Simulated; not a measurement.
# Cu$_{32}$ZnI$_{32}$: geometry relaxation (part 1 of 2)

System: Cu$_{32}$ZnI$_{32}$ (defect cell, 65 atoms in the cell).
Method: DFT, PBEsol, PAW, plane waves.

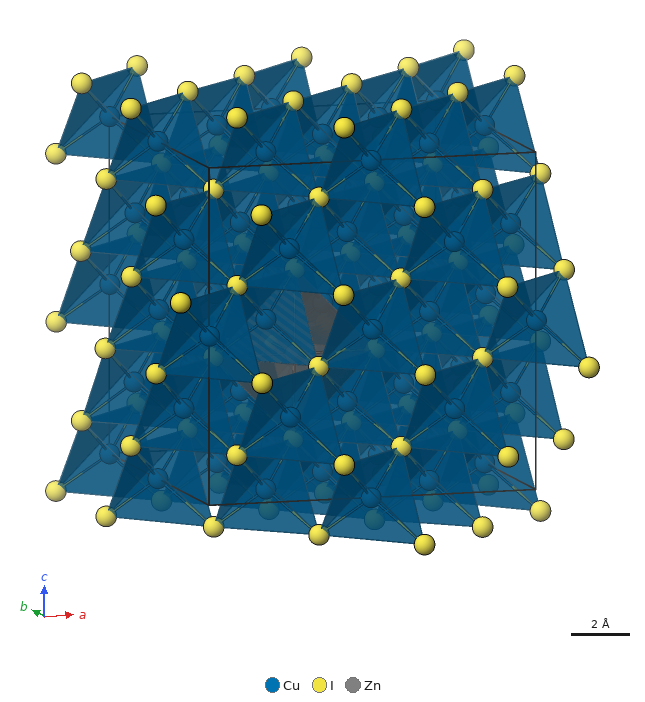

Fig. 1: The input geometry (polyhedral view of the cell of the calculation, seen slightly off an axis; polyhedra are completed across the faces of the cell). An atom can appear more than once, as a periodic image.

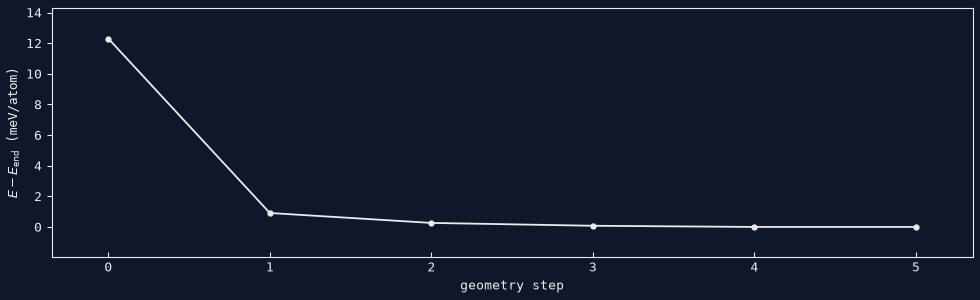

Fig. 2: Progress of the relaxation, step by step (the first geometry is step 0 here and step 1 in the log).

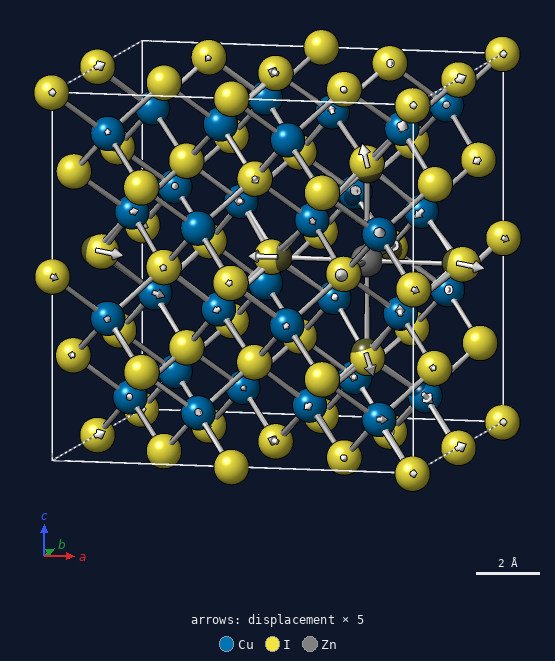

Fig. 3: Start (faint) and end (solid) with the displacements as white arrows, magnified 5 times (ball-and-stick view of the cell of the calculation (origin shifted), seen slightly off an axis). I57 moves most: 0.21 Å. Largest moves by element: I 0.21 Å, Cu 0.12 Å, Zn 0.01 Å. The cell stays as it was. Among the contacts that change: I61–Zn65 2.950 → 3.155 Å, I57–Zn65 2.941 → 3.140 Å, I49–Zn65 2.949 → 3.139 Å, I51–Zn65 2.971 → 3.155 Å. Among the angles that change: Cu8–I61–Cu29 110.3° → 100.3°, Cu10–I57–Cu19 110.5° → 100.9°, Cu8–I42–Cu10 109.0° → 100.2°. Over 5 geometry steps the energy falls by 12.3 meV per atom. The largest force component goes from 1.4 to 0.028 eV/Å. (Atoms are counted from 1 in the order of the input.)

The input and output of the run follow.

Input file
```yaml
crystal:
  lattice:
    - [11.881670, 0.000000, 0.000000]
    - [0.000000, 11.881670, 0.000000]
    - [0.000000, 0.000000, 11.881670]
  atoms:
    - { symbol: Cu, position: [0.000613, 0.996018, 0.999159] }
    - { symbol: Cu, position: [0.002600, 0.001071, 0.500787] }
    - { symbol: Cu, position: [0.997489, 0.502356, 0.001992] }
    - { symbol: Cu, position: [0.000207, 0.501999, 0.502960] }
    - { symbol: Cu, position: [0.495680, 0.997205, 0.999550] }
    - { symbol: Cu, position: [0.501198, 0.000819, 0.498166] }
    - { symbol: Cu, position: [0.499465, 0.498009, 0.000176] }
    - { symbol: Cu, position: [0.500562, 0.498081, 0.500369] }
    - { symbol: Cu, position: [0.250794, 0.251215, 0.997956] }
    - { symbol: Cu, position: [0.251112, 0.251517, 0.501012] }
    - { symbol: Cu, position: [0.253164, 0.748436, 0.999745] }
    - { symbol: Cu, position: [0.247351, 0.747910, 0.500578] }
    - { symbol: Cu, position: [0.751060, 0.251641, 0.999835] }
    - { symbol: Cu, position: [0.750818, 0.247023, 0.501466] }
    - { symbol: Cu, position: [0.747146, 0.749892, 0.999471] }
    - { symbol: Cu, position: [0.748529, 0.752700, 0.500388] }
    - { symbol: Cu, position: [0.249171, 0.998152, 0.249880] }
    - { symbol: Cu, position: [0.246013, 0.000239, 0.749490] }
    - { symbol: Cu, position: [0.249622, 0.500408, 0.251128] }
    - { symbol: Cu, position: [0.248996, 0.501610, 0.750550] }
    - { symbol: Cu, position: [0.751985, 0.999085, 0.251264] }
    - { symbol: Cu, position: [0.750909, 0.000080, 0.746224] }
    - { symbol: Cu, position: [0.749075, 0.500828, 0.249398] }
    - { symbol: Cu, position: [0.749814, 0.499711, 0.747333] }
    - { symbol: Cu, position: [0.999567, 0.249562, 0.249125] }
    - { symbol: Cu, position: [0.998933, 0.247139, 0.750210] }
    - { symbol: Cu, position: [0.000499, 0.751715, 0.250098] }
    - { symbol: Cu, position: [0.002793, 0.750455, 0.751533] }
    - { symbol: Cu, position: [0.499325, 0.248848, 0.246516] }
    - { symbol: Cu, position: [0.499928, 0.251678, 0.748932] }
    - { symbol: Cu, position: [0.501701, 0.749462, 0.247533] }
    - { symbol: Cu, position: [0.502039, 0.753292, 0.748031] }
    - { symbol: I, position: [0.124874, 0.127885, 0.123151] }
    - { symbol: I, position: [0.124618, 0.123362, 0.626387] }
    - { symbol: I, position: [0.125418, 0.622548, 0.124801] }
    - { symbol: I, position: [0.124015, 0.626813, 0.623836] }
    - { symbol: I, position: [0.627505, 0.125558, 0.124999] }
    - { symbol: I, position: [0.625144, 0.122653, 0.624528] }
    - { symbol: I, position: [0.627964, 0.625179, 0.123357] }
    - { symbol: I, position: [0.625528, 0.625432, 0.623740] }
    - { symbol: I, position: [0.372174, 0.373375, 0.123198] }
    - { symbol: I, position: [0.377576, 0.374950, 0.625723] }
    - { symbol: I, position: [0.375991, 0.875044, 0.121041] }
    - { symbol: I, position: [0.373779, 0.875133, 0.624488] }
    - { symbol: I, position: [0.875688, 0.374739, 0.124242] }
    - { symbol: I, position: [0.877622, 0.375082, 0.625865] }
    - { symbol: I, position: [0.878076, 0.875330, 0.121672] }
    - { symbol: I, position: [0.875569, 0.875440, 0.624948] }
    - { symbol: I, position: [0.375088, 0.126280, 0.374254] }
    - { symbol: I, position: [0.375310, 0.125350, 0.875726] }
    - { symbol: I, position: [0.374357, 0.624517, 0.373298] }
    - { symbol: I, position: [0.374304, 0.623535, 0.875174] }
    - { symbol: I, position: [0.876408, 0.124191, 0.377246] }
    - { symbol: I, position: [0.874943, 0.122871, 0.875589] }
    - { symbol: I, position: [0.874550, 0.626521, 0.374598] }
    - { symbol: I, position: [0.877080, 0.625967, 0.876768] }
    - { symbol: I, position: [0.127954, 0.373265, 0.375636] }
    - { symbol: I, position: [0.128230, 0.372150, 0.873043] }
    - { symbol: I, position: [0.125438, 0.876715, 0.374674] }
    - { symbol: I, position: [0.122346, 0.874506, 0.873811] }
    - { symbol: I, position: [0.623731, 0.376024, 0.375818] }
    - { symbol: I, position: [0.622097, 0.377162, 0.871244] }
    - { symbol: I, position: [0.623926, 0.874748, 0.376164] }
    - { symbol: I, position: [0.621866, 0.876024, 0.873377] }
    - { symbol: Zn, position: [0.375472, 0.374459, 0.373944] }
  symmetry: { detect: false }
kpoints:
  mp_grid: { grid: [1, 1, 1], shift: [0.25, 0.25, 0.25] }
hamiltonian:
  xc: pbesol
scf:
  occupations: { method: fermi_dirac, width: 0.01 }
relax:
  f_tol: 0.03
  max_steps: 80
  escape_saddle: false
  adjacent_minimum: "off"
output:
  forces: true
  eigenvalues: true
  populations: true
  write_density: true
  write_potential: true
  elf: true
  volumetric_format: npy
```

Run as:
```bash
dft run in.yaml --threads 4 --pin off --max-ram 42750MiB --runs-dir r --events-out ev --progress --plain --backend cuda --devices 0, --max-vram 37GiB
```

Output
```
Pseudopotentials: kind: paw
Functional definition: PBEsol
  exchange = pbesol_x
  correlation = pbesol_c
Crystal: 65 atoms, lattice volume = 1677.384 Å³
Basis set: ecut = 420 eV, 32795 PW (Γ), exchange–correlation on 160×160×160 points (8 copies of the dense FFT grid, shifted against one another)
Bands: 699, of which v1, the nominal top of the filled ones, is band 582 counted from 1 (581 counted from 0)
Symmetry: 1 space group operations
k-points: 1
Non-local potential: Cu, projectors of the file, l = 0: 3, l = 1: 2, l = 2: 3, l = 3: 1
Non-local potential: I, projectors of the file, l = 0: 2, l = 1: 2, l = 2: 2, l = 3: 2
Non-local potential: Zn, projectors of the file, l = 0: 2, l = 1: 2, l = 2: 3, l = 3: 1
PAW form: soft (Blöchl's): semilocal exchange-correlation on the pseudo side does not see the compensation charge
PAW frozen core: Cu, regenerated for the run's functional, and the local potential with it (the file was generated under x = pbe(κ = 0.804, μ = 0.2195149727645171), c = pbe(β = 0.06672455060314922))
PAW frozen core: I, regenerated for the run's functional, and the local potential with it (the file was generated under x = pbe(κ = 0.804, μ = 0.2195149727645171), c = pbe(β = 0.06672455060314922))
PAW frozen core: Zn, regenerated for the run's functional, and the local potential with it (the file was generated under x = pbe(κ = 0.804, μ = 0.2195149727645171), c = pbe(β = 0.06672455060314922))
PAW one-centre angular grid: Cu, 590 points (default); XC on 64 Gauss nodes
PAW one-centre angular grid: I, 590 points (default); XC on 64 Gauss nodes
PAW one-centre angular grid: Zn, 590 points (default); XC on 64 Gauss nodes
Initial density: superposition of atomic densities (neutral atoms: chi_scale 0, normalization atom), corrected by the library's trained network
Initial wavefunctions: pseudopotential atomic-orbital guess
Functional: x = pbesol(κ = 0.804, μ = 0.12345679012345678), c = pbesol(β = 0.046)
SCF iter   1: F=—  HF=-451959.791853 eV  |F-HF|=—  |Δ(HF+E_count)|=         —  Δρ=9.48e-3  dr2=1.26e0  ethr=1.77e-3  ⟨swp⟩=7.0  Hψ=2873  notcnv=0  defer=44
preconditioner: auto → Resta (q_TF=auto, 2.567 Å⁻¹)  ε∞=7.1  [insulator: Δε(μ)=1.144 eV  Ē_g=8.909 eV  σ=0.010 eV  W_gap=1.00  n_scr=460 (ndim 8)  ℏωp=22.0 eV  f_vac=0.156  D(μ)=0.00/eV (n_scr^D=0)  ε∞_Penn≈7.1]
SCF iter   2: F=—  HF=-451959.685980 eV  |F-HF|=—  |Δ(HF+E_count)|=   1.06e-1  Δρ=7.13e-3  dr2=5.86e-1  ethr=1.09e-4  ⟨swp⟩=3.0  Hψ=1349  notcnv=0  defer=112
SCF iter   3: F=—  HF=-451959.526586 eV  |F-HF|=—  |Δ(HF+E_count)|=   1.59e-1  Δρ=2.18e-3  dr2=1.33e-1  ethr=5.03e-5  ⟨swp⟩=2.0  Hψ=1014  notcnv=0  defer=112
SCF iter   4: F=—  HF=-451959.507082 eV  |F-HF|=—  |Δ(HF+E_count)|=   1.95e-2  Δρ=4.41e-4  dr2=7.44e-3  ethr=1.14e-5  ⟨swp⟩=6.0  Hψ=863  notcnv=0  defer=112
SCF iter   5: F=—  HF=-451959.509605 eV  |F-HF|=—  |Δ(HF+E_count)|=   2.52e-3  Δρ=4.44e-4  dr2=2.54e-3  ethr=6.39e-7  ⟨swp⟩=3.0  Hψ=1096  notcnv=0  defer=112
SCF iter   6: F=—  HF=-451959.509139 eV  |F-HF|=—  |Δ(HF+E_count)|=   4.67e-4  Δρ=1.73e-4  dr2=4.66e-4  ethr=2.18e-7  ⟨swp⟩=3.0  Hψ=1492  notcnv=0  defer=112
SCF iter   7: F=—  HF=-451959.509339 eV  |F-HF|=—  |Δ(HF+E_count)|=   2.00e-4  Δρ=1.76e-4  dr2=3.45e-4  ethr=4.00e-8  ⟨swp⟩=2.0  Hψ=1169  notcnv=0  defer=112
SCF iter   8: F=—  HF=-451959.509300 eV  |F-HF|=—  |Δ(HF+E_count)|=   3.88e-5  Δρ=4.54e-5  dr2=4.41e-5  ethr=2.96e-8  ⟨swp⟩=2.0  Hψ=1169  notcnv=0  defer=112
SCF iter   9: F=-451959.509331 eV  HF=-451959.509332 eV  |F-HF|=5.84e-7  |Δ(HF+E_count)|=   3.18e-5  Δρ=2.19e-5  dr2=8.10e-6  ethr=1.93e-9  ⟨swp⟩=21.0  Hψ=8071  notcnv=0
SCF 1 converged in 9 iterations: F = -451959.509331 eV  dr2 = 8.10e-6
  greatest PAW one-centre occupation: 1.000 electrons in one spin orbital (limit 2), on the Cu atom at site 20 (counted from 0), in its partial waves of l = 0
relax step   1: F+E_penalty+E_count = -451959.50933120 eV  Δ(F+E_penalty+E_count) = +0.000e0 eV  max|allowed force component| = 1.387e0 eV/Å  Δτ_max = 0.0000 Å  (9 SCF iters, dr2 threshold 2.25e-5 eV, accepted)
Initial density: handed on by an earlier stage of this run
Initial wavefunctions: those handed on with the density
iter 1 solved again at ethr=7.88e-5 eV; its pass at ethr=3.10e-3 eV (dr2=9.17e-1 eV) is discarded
SCF iter   1: F=—  HF=-451960.459261 eV  |F-HF|=—  |Δ(HF+E_count)|=         —  Δρ=5.37e-3  dr2=9.56e-1  ethr=7.88e-5  ⟨swp⟩=2.0  Hψ=2701  notcnv=0  defer=113
preconditioner: auto → Resta (q_TF=auto, 2.567 Å⁻¹)  ε∞=7.0  [insulator: Δε(μ)=1.335 eV  Ē_g=8.966 eV  σ=0.010 eV  W_gap=1.00  n_scr=460 (ndim 8)  ℏωp=22.0 eV  f_vac=0.148  D(μ)=0.00/eV (n_scr^D=0)  ε∞_Penn≈7.0]
SCF iter   2: F=—  HF=-451960.301561 eV  |F-HF|=—  |Δ(HF+E_count)|=   1.58e-1  Δρ=3.08e-3  dr2=1.89e-1  ethr=7.88e-5  ⟨swp⟩=3.0  Hψ=1013  notcnv=0  defer=113
SCF iter   3: F=—  HF=-451960.272185 eV  |F-HF|=—  |Δ(HF+E_count)|=   2.94e-2  Δρ=3.31e-3  dr2=1.52e-1  ethr=1.62e-5  ⟨swp⟩=3.0  Hψ=1394  notcnv=0  defer=113
SCF iter   4: F=—  HF=-451960.247425 eV  |F-HF|=—  |Δ(HF+E_count)|=   2.48e-2  Δρ=6.98e-4  dr2=6.20e-3  ethr=1.30e-5  ⟨swp⟩=3.0  Hψ=1166  notcnv=0  defer=113
SCF iter   5: F=—  HF=-451960.249918 eV  |F-HF|=—  |Δ(HF+E_count)|=   2.49e-3  Δρ=3.21e-4  dr2=1.47e-3  ethr=5.32e-7  ⟨swp⟩=2.0  Hψ=936  notcnv=0  defer=113
SCF iter   6: F=—  HF=-451960.249575 eV  |F-HF|=—  |Δ(HF+E_count)|=   3.43e-4  Δρ=1.47e-4  dr2=3.89e-4  ethr=1.26e-7  ⟨swp⟩=2.0  Hψ=1066  notcnv=0  defer=113
SCF iter   7: F=—  HF=-451960.249663 eV  |F-HF|=—  |Δ(HF+E_count)|=   8.76e-5  Δρ=1.42e-4  dr2=2.39e-4  ethr=3.34e-8  ⟨swp⟩=2.0  Hψ=1153  notcnv=0  defer=113
SCF iter   8: F=-451960.249649 eV  HF=-451960.249635 eV  |F-HF|=1.47e-5  |Δ(HF+E_count)|=   2.82e-5  Δρ=4.87e-5  dr2=4.02e-5  ethr=8.59e-9  ⟨swp⟩=20.0  Hψ=8716  notcnv=0
relax step   2: F+E_penalty+E_count = -451960.24964926 eV  Δ(F+E_penalty+E_count) = -7.403e-1 eV  max|allowed force component| = 1.373e-1 eV/Å  Δτ_max = 0.1990 Å  (8 SCF iters, dr2 threshold 1.00e-4 eV, accepted)
preconditioner: auto → Resta (q_TF=auto, 2.567 Å⁻¹)  ε∞=7.0  [insulator: Δε(μ)=1.255 eV  Ē_g=8.972 eV  σ=0.010 eV  W_gap=1.00  n_scr=460 (ndim 8)  ℏωp=22.0 eV  f_vac=0.149  D(μ)=0.00/eV (n_scr^D=0)  ε∞_Penn≈7.0]
relax step   3: F+E_penalty+E_count = -451960.29174359 eV  Δ(F+E_penalty+E_count) = -4.209e-2 eV  max|allowed force component| = 9.079e-2 eV/Å  Δτ_max = 0.0307 Å  (9 SCF iters, dr2 threshold 1.18e-6 eV, accepted)
preconditioner: auto → Resta (q_TF=auto, 2.567 Å⁻¹)  ε∞=7.0  [insulator: Δε(μ)=1.232 eV  Ē_g=8.967 eV  σ=0.010 eV  W_gap=1.00  n_scr=460 (ndim 8)  ℏωp=22.0 eV  f_vac=0.149  D(μ)=0.00/eV (n_scr^D=0)  ε∞_Penn≈7.0]
SCF iter  11: F=-451960.303849 eV  HF=-451960.303849 eV  |F-HF|=1.86e-8  |Δ(HF+E_count)|=   7.51e-9  Δρ=1.56e-6  dr2=4.18e-8  ethr=8.59e-12  ⟨swp⟩=19.0  Hψ=7408  notcnv=0
SCF 4 converged in 11 iterations: F = -451960.303849 eV  dr2 = 4.18e-8
  greatest PAW one-centre occupation: 1.000 electrons in one spin orbital (limit 2), on the Cu atom at site 7 (counted from 0), in its partial waves of l = 0
relax step   4: F+E_penalty+E_count = -451960.30384884 eV  Δ(F+E_penalty+E_count) = -1.211e-2 eV  max|allowed force component| = 6.087e-2 eV/Å  Δτ_max = 0.0489 Å  (11 SCF iters, accepted)
SCF iter   1: F=—  HF=-451960.311116 eV  |F-HF|=—  |Δ(HF+E_count)|=         —  Δρ=9.55e-4  dr2=2.07e-2  ethr=1.73e-5  ⟨swp⟩=5.0  Hψ=1160  notcnv=0  defer=113
preconditioner: auto → Resta (q_TF=auto, 2.567 Å⁻¹)  ε∞=7.0  [insulator: Δε(μ)=1.233 eV  Ē_g=8.967 eV  σ=0.010 eV  W_gap=1.00  n_scr=460 (ndim 8)  ℏωp=22.0 eV  f_vac=0.149  D(μ)=0.00/eV (n_scr^D=0)  ε∞_Penn≈7.0]
SCF iter   2: F=—  HF=-451960.301086 eV  |F-HF|=—  |Δ(HF+E_count)|=   1.00e-2  Δρ=5.32e-4  dr2=5.05e-3  ethr=1.77e-6  ⟨swp⟩=2.0  Hψ=1258  notcnv=0  defer=113
SCF iter   3: F=—  HF=-451960.308861 eV  |F-HF|=—  |Δ(HF+E_count)|=   7.77e-3  Δρ=7.60e-4  dr2=6.42e-3  ethr=4.34e-7  ⟨swp⟩=2.0  Hψ=1172  notcnv=0  defer=113
SCF iter   4: F=—  HF=-451960.314313 eV  |F-HF|=—  |Δ(HF+E_count)|=   5.45e-3  Δρ=1.16e-4  dr2=1.78e-4  ethr=4.34e-7  ⟨swp⟩=2.0  Hψ=1163  notcnv=0  defer=113
SCF iter   5: F=—  HF=-451960.308853 eV  |F-HF|=—  |Δ(HF+E_count)|=   5.46e-3  Δρ=3.97e-5  dr2=2.48e-5  ethr=1.53e-8  ⟨swp⟩=2.0  Hψ=1137  notcnv=0  defer=113
SCF iter   6: F=—  HF=-451960.308857 eV  |F-HF|=—  |Δ(HF+E_count)|=   4.61e-6  Δρ=4.98e-5  dr2=2.73e-5  ethr=2.13e-9  ⟨swp⟩=2.0  Hψ=1165  notcnv=0  defer=113
SCF iter   7: F=—  HF=-451960.308852 eV  |F-HF|=—  |Δ(HF+E_count)|=   5.14e-6  Δρ=1.05e-5  dr2=1.70e-6  ethr=2.13e-9  ⟨swp⟩=2.0  Hψ=1163  notcnv=0  defer=113
SCF iter   8: F=-451960.308852 eV  HF=-451960.308853 eV  |F-HF|=1.25e-6  |Δ(HF+E_count)|=   9.82e-7  Δρ=9.17e-6  dr2=9.90e-7  ethr=1.39e-10  ⟨swp⟩=20.0  Hψ=7535  notcnv=0
SCF 5 converged in 8 iterations: F = -451960.308852 eV  dr2 = 9.90e-7
  greatest PAW one-centre occupation: 1.000 electrons in one spin orbital (limit 2), on the Cu atom at site 9 (counted from 0), in its partial waves of l = 0
relax step   5: F+E_penalty+E_count = -451960.30885204 eV  Δ(F+E_penalty+E_count) = -5.003e-3 eV  max|allowed force component| = 2.823e-2 eV/Å  Δτ_max = 0.0412 Å  (8 SCF iters, dr2 threshold 1.62e-6 eV, accepted)
iter 1 solved again at ethr=8.39e-11 eV; its pass at ethr=3.10e-3 eV (dr2=9.77e-7 eV) is discarded
```

Cost: the PBEsol relaxation behind this (65 atoms in its input) took 15 s of wall time on one NVIDIA H100 GPU, with 4 threads of AMD EPYC 7R13. The host was shared, and the program was a development build.
